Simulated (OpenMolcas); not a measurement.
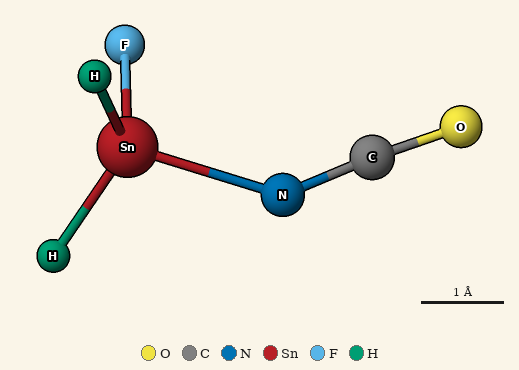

Fig. 1: The structure as given in the input (ball-and-stick view, seen on its broad side). Sticks mark near contacts.

## CH$_{2}$FNOSn: single-point calculation (part 1 of 2)

- system: CH$_{2}$FNOSn, SMILES O=C=[N][SnH2][F]
- method: HF/ANO-R0, RHF, sfX2C (OpenMolcas 26.06)

The geometry comes from this level: PBE0-D4/def2-TZVP.

### What the program printed
```
--- Start Module: gateway ---

                                              &GATEWAY

                       available to each process: 1.9 GB of memory, 1 thread

++    Symmetry information:
      ---------------------

                    Character Table for C1

                             E
                    a        1  x, y, xy, Rz, z, xz, Ry, yz, Rx, I
--

++    Basis set information:
      ----------------------

      Basis set label: O.ANO-R...2S1P.

      Electronic valence basis set:
      ------------------
      Associated Effective Charge   8.000000 au
      Associated Actual Charge      8.000000 au
      Nuclear Model: Finite nucleus - Gaussian distribution
        Gaussian exponent, Xi/bohr**(-2):  5.86314E+08

      Shell  nPrim  nBasis  Cartesian Spherical Contaminant
         s      13       2        X
         p       8       1        X

      Basis set label: C.ANO-R...2S1P.

      Electronic valence basis set:
      ------------------
      Associated Effective Charge   6.000000 au
      Associated Actual Charge      6.000000 au
      Nuclear Model: Finite nucleus - Gaussian distribution
        Gaussian exponent, Xi/bohr**(-2):  6.80775E+08

      Shell  nPrim  nBasis  Cartesian Spherical Contaminant
         s      12       2        X
         p       7       1        X

      Basis set label: N.ANO-R...2S1P.

      Electronic valence basis set:
      ------------------
      Associated Effective Charge   7.000000 au
      Associated Actual Charge      7.000000 au
      Nuclear Model: Finite nucleus - Gaussian distribution
        Gaussian exponent, Xi/bohr**(-2):  6.28656E+08

      Shell  nPrim  nBasis  Cartesian Spherical Contaminant
         s      13       2        X
         p       8       1        X

      Basis set label: SN.ANO-R...5S4P2D.

      Electronic valence basis set:
      ------------------
      Associated Effective Charge  50.000000 au
      Associated Actual Charge     50.000000 au
      Nuclear Model: Finite nucleus - Gaussian distribution
        Gaussian exponent, Xi/bohr**(-2):  1.90677E+08

      Shell  nPrim  nBasis  Cartesian Spherical Contaminant
         s      23       5        X
         p      18       4        X
         d      12       2                 X

      Basis set label: F.ANO-R...2S1P.

      Electronic valence basis set:
      ------------------
      Associated Effective Charge   9.000000 au
      Associated Actual Charge      9.000000 au
      Nuclear Model: Finite nucleus - Gaussian distribution
        Gaussian exponent, Xi/bohr**(-2):  5.35469E+08

      Shell  nPrim  nBasis  Cartesian Spherical Contaminant
         s      13       2        X
         p       8       1        X

      Basis set label: H.ANO-R...1S.

      Electronic valence basis set:
      ------------------
      Associated Effective Charge   1.000000 au
      Associated Actual Charge      1.000000 au
      Nuclear Model: Finite nucleus - Gaussian distribution
        Gaussian exponent, Xi/bohr**(-2):  2.12482E+09

      Shell  nPrim  nBasis  Cartesian Spherical Contaminant
         s       7       1        X
--

++    Molecular structure info:
      -------------------------

                    ************************************************
                    **** Cartesian Coordinates / bohr, angstrom ****
                    ************************************************

     Center  Label                x              y              z                     x              y              z
        1      O1              -0.418952      -5.422191      -1.760469             -0.221700      -2.869300      -0.931600
        2      C2              -0.229602      -3.603330      -0.536304             -0.121500      -1.906800      -0.283800
        3      N3              -0.039495      -1.810736       0.849243             -0.020900      -0.958200       0.449400
        4      SN4              0.297443       1.949441       0.601878              0.157400       1.031600       0.318500
        5      F5              -1.657479       2.853486      -2.305655             -0.877100       1.510000      -1.220100
        6      H6              -1.168985       3.205164       3.146772             -0.618600       1.696100       1.665200
        7      H7               3.333099       2.699474      -0.081636              1.763800       1.428500      -0.043200

                    ***************************************
                    *    InterNuclear Distances / bohr    *
                    ***************************************

               1 O1            2 C2            3 N3            4 SN4           5 F5            6 H6
    1 O1       0.000000
    2 C2       2.200611        0.000000
    3 N3       4.471822        2.273604        0.000000
    4 SN4      7.773987        5.692671        3.783338        0.000000
    5 F5       8.385584        6.845430        5.858858        3.618392        0.000000
    6 H6       9.953634        7.797633        5.631486        3.194329        5.485550        0.000000
    7 H7       9.102626        7.254302        5.708145        3.200773        5.465880        5.563012

               7 H7
    7 H7       0.000000

                    *******************************************
                    *    InterNuclear Distances / angstrom    *
                    *******************************************

               1 O1            2 C2            3 N3            4 SN4           5 F5            6 H6
    1 O1       0.000000
    2 C2       1.164513        0.000000
    3 N3       2.366386        1.203139        0.000000
    4 SN4      4.113817        3.012432        2.002056        0.000000
    5 F5       4.437460        3.622445        3.100374        1.914771        0.000000
    6 H6       5.267236        4.126330        2.980054        1.690366        2.902828        0.000000
    7 H7       4.816902        3.838811        3.020620        1.693776        2.892419        2.943819

               7 H7
    7 H7       0.000000

                    **************************************
                    *    Valence Bond Angles / degree    *
                    **************************************
                          Atom centers                 Phi
                      1 O1       2 C2       3 N3       176.25
--

            Nuclear Potential Energy            441.55341513 au

--- Stop Module: gateway /rc=_RC_ALL_IS_WELL_ ---

--- Start Module: seward ---

                                              &SEWARD

                       available to each process: 1.9 GB of memory, 1 thread

               SEWARD will generate:
                  Multipole Moment integrals up to order  2
                  Kinetic Energy integrals
                  Nuclear Attraction integrals (finite nuclei - Gaussian type)
                  One-Electron Hamiltonian integrals
                  Velocity integrals
                  Relativistic X2C integrals
                  Orbital angular momentum around ( -0.0200   0.7576   0.0478 )
                  Velocity quadrupole around ( -0.0200   0.7576   0.0478 )
                  Atomic mean-field integrals
                  Two-Electron Repulsion integrals

                   Integrals are discarded if absolute value <: 1.00E-14
                   Integral cutoff threshold is set to       <: 1.00E-16

            Nuclear Potential Energy            441.55341513 au

      Basis set specifications :
      Symmetry species         a
      Basis functions           49

--- Stop Module: seward /rc=_RC_ALL_IS_WELL_ ---
--- Module seward spent 10 seconds ---

--- Start Module: scf ---

                                                &SCF

                       available to each process: 1.9 GB of memory, 1 thread

++    Input section:
      --------------

      Header of the integral files:

      Cartesian coordinates in angstrom:
      -----------------------------------------------------
      No.  Label        X            Y            Z
      -----------------------------------------------------
       1   O1        -0.22170000  -2.86930000  -0.93160000
       2   C2        -0.12150000  -1.90680000  -0.28380000
       3   N3        -0.02090000  -0.95820000   0.44940000
       4   SN4        0.15740000   1.03160000   0.31850000
       5   F5        -0.87710000   1.51000000  -1.22010000
       6   H6        -0.61860000   1.69610000   1.66520000
       7   H7         1.76380000   1.42850000  -0.04320000
      -----------------------------------------------------
      Nuclear repulsion energy =  441.55341513
--

++    Orbital specifications:
      -----------------------

      Symmetry species               1
                                     a
      Frozen orbitals                0
      Occupied orbitals             41
      Secondary orbitals             8
      Deleted orbitals               0
      Total number of orbitals      49
      Number of basis functions     49
--

      Molecular charge                           0.000

++    Optimization specifications:
      ----------------------------

      SCF Algorithm: Conventional
      Minimized density differences are used
      Number of density matrices in core                 5
      Maximum number of NDDO SCF iterations            400
      Maximum number of HF SCF iterations              400
      Threshold for SCF energy change             1.00E-09
      Threshold for density matrix                1.00E-04
      Threshold for Fock matrix                   1.50E-04
      Threshold for linear dependence             1.00E-09
      Threshold at which DIIS is turned on        1.50E-01
      Maximum depth in the DIIS procedure                5
      Maximum depth in the BFGS Hessian update          30
      Threshold at which QNR/C2DIIS is turned on  7.50E-02
      Threshold for Norm(delta) (QNR/C2DIIS)      1.00E-03
      All orbitals punched on: SCFORB
--

      Input vectors read from INPORB
      Orbital file label: *Guess orbitals

++ Convergence information
                                   SCF        iterations: Energy and convergence statistics

Iter     Tot. SCF        One-elec.       Two-elec.     Energy      Max Dij or  Max Fij      DNorm      TNorm      AccCon     Time
         Energy          Energy          Energy        Change      Delta Norm                                                in Sec.

 The total and one-electron energies are shifted by a value of      6000. a.u.

   1  -440.698631807 -3733.124588420  2850.872541480   0.00E+00    5.68E-01*   1.86E-01*    1.26E+01   5.72E+02   None         0.
   2  -441.097992141 -3732.772754535  2850.121347260  -3.99E-01*   2.23E-01*   1.03E-01*    3.85E+00   5.72E+02   EDIIS        0.
   3  -441.173088228 -3732.716233619  2849.989730257  -7.51E-02*   1.44E-01*   4.69E-02*    8.29E-01   5.72E+02   EDIIS        0.
   4  -441.185143390 -3733.817002980  2851.078444457  -1.21E-02*   3.38E-02*   3.27E-02*    5.48E-01   5.72E+02   c2DIIS       0.
   5  -441.204355795 -3732.885605251  2850.127834323  -1.92E-02*   3.21E-02*   1.14E-02*    1.51E-01   5.72E+02   QNRc2DIIS    0.
   6  -441.204527246 -3733.315909332  2850.557966952  -1.71E-04*   1.56E-02*   1.34E-02*    3.73E-02   5.72E+02   QNRc2DIIS    0.
   7  -441.205372828 -3733.118285168  2850.359497207  -8.46E-04*   6.91E-03*   1.31E-03*    1.11E-02   5.72E+02   QNRc2DIIS    0.
   8  -441.205414827 -3733.104405159  2850.345575199  -4.20E-05*   2.52E-03*   9.48E-04*    4.27E-03   5.72E+02   QNRc2DIIS    0.
   9  -441.205424592 -3733.112768745  2850.353929021  -9.76E-06*   2.92E-04    1.57E-04*    1.52E-03   5.72E+02   QNRc2DIIS    0.
  10  -441.205424957 -3733.113660473  2850.354820383  -3.65E-07*   1.45E-03*   1.32E-04     3.93E-04   5.72E+02   QNRc2DIIS    0.
  11  -441.205425998 -3733.114122111  2850.355280981  -1.04E-06*   2.77E-04    6.14E-05     8.51E-04   5.72E+02   QNRc2DIIS    0.
  12  -441.205426061 -3733.113463325  2850.354622131  -6.35E-08*   5.08E-05    1.04E-05     1.86E-04   5.72E+02   QNRc2DIIS    0.
  13  -441.205426065 -3733.113495065  2850.354653867  -3.42E-09*   1.69E-05    3.66E-06     6.23E-05   5.72E+02   QNRc2DIIS    0.
  14  -441.205426065 -3733.113521743  2850.354680545  -2.95E-10    6.33E-06    1.28E-06     1.63E-04   5.72E+02   QNRc2DIIS    0.

       Convergence after  14 Iterations
--

 *****************************************************************************************************************************
 *                                             SCF/KS-DFT Program, Final results                                             *
 *                                                       Final Results                                                       *
 *****************************************************************************************************************************

::    Total SCF energy                              -6441.2054260648
      One-electron energy                           -9733.1135217430
      Two-electron energy                            2850.3546805451
      Nuclear repulsion energy                        441.5534151331
      Kinetic energy (interpolated)                  7339.8472783847
      Virial theorem                                    0.8775666825
      Total spin, S(S+1)                                0.0000000000
      Total spin, S                                     0.0000000000
      Max non-diagonal density matrix element           0.0000072060
      Max non-diagonal Fock matrix element              0.0000010202

      No orbitals printed

++    Molecular charges:
      ------------------

      Mulliken charges per centre
      ---------------------------

                O1      C2      N3      SN4     F5      H6      H7
      Total    8.1928  5.7467  7.4038 48.9155  9.2972  1.2170  1.2270

      N-E     -0.1928  0.2533 -0.4038  1.0845 -0.2972 -0.2170 -0.2270

      Total electronic charge=   82.000000

      Total            charge=   -0.000000
--

++    Static properties:
      ------------------

      LoProp Charges per center

                   O1       C2       N3       SN4      F5       H6       H7
      Nuclear      8.0000   6.0000   7.0000  50.0000   9.0000   1.0000   1.0000
      Electronic  -8.1280  -5.8177  -7.3377 -49.1328  -9.2574  -1.1579  -1.1686

      Total       -0.1280   0.1823  -0.3377   0.8672  -0.2574  -0.1579  -0.1686
--

++    Natural Bond Order analysis
      ---------------------------
      Based on LoProp computed density
      -------------------------------------------------------------------------------------
      Atom A       Atom B       Bond Order
      -------------------------------------------------------------------------------------
      NBO located      0.997 non-bonded electrons on atom O1
      NBO located      0.995 non-bonded electrons on atom C2
      NBO located      0.996 non-bonded electrons on atom N3
      NBO located      0.993 non-bonded electrons on atom SN4
      NBO located      1.003 non-bonded electrons on atom SN4
      NBO located      0.996 non-bonded electrons on atom SN4
      NBO located      1.001 non-bonded electrons on atom SN4
      NBO located      0.997 non-bonded electrons on atom SN4
      NBO located      0.997 non-bonded electrons on atom SN4
      NBO located      0.997 non-bonded electrons on atom SN4
      NBO located      0.997 non-bonded electrons on atom SN4
      NBO located      0.998 non-bonded electrons on atom SN4
      NBO located      0.999 non-bonded electrons on atom SN4
      NBO located      1.000 non-bonded electrons on atom SN4
      NBO located      1.000 non-bonded electrons on atom SN4
      NBO located      1.000 non-bonded electrons on atom SN4
      NBO located      1.000 non-bonded electrons on atom SN4
      NBO located      1.000 non-bonded electrons on atom SN4
      NBO located      1.000 non-bonded electrons on atom SN4
      NBO located      1.000 non-bonded electrons on atom SN4
      NBO located      1.000 non-bonded electrons on atom SN4
      NBO located      1.000 non-bonded electrons on atom SN4
      NBO located      1.000 non-bonded electrons on atom SN4
      NBO located      1.000 non-bonded electrons on atom SN4
      NBO located      1.000 non-bonded electrons on atom SN4
      NBO located      1.000 non-bonded electrons on atom SN4
      NBO located      1.000 non-bonded electrons on atom F5
      NBO located      1.020 non-bonded electrons on atom F5
      NBO located      1.006 non-bonded electrons on atom F5
      The remaining   13.926 electrons are to be considered as diffuse
--
```

Cost: the OpenMolcas run behind this (7 atoms in its input) took 13 s of wall time on one thread of Intel Xeon Platinum 8259CL (Skylake/Cascade Lake). Launch command: `pymolcas step1.input > step1.log`. The host was shared with other jobs, which can slow a run.
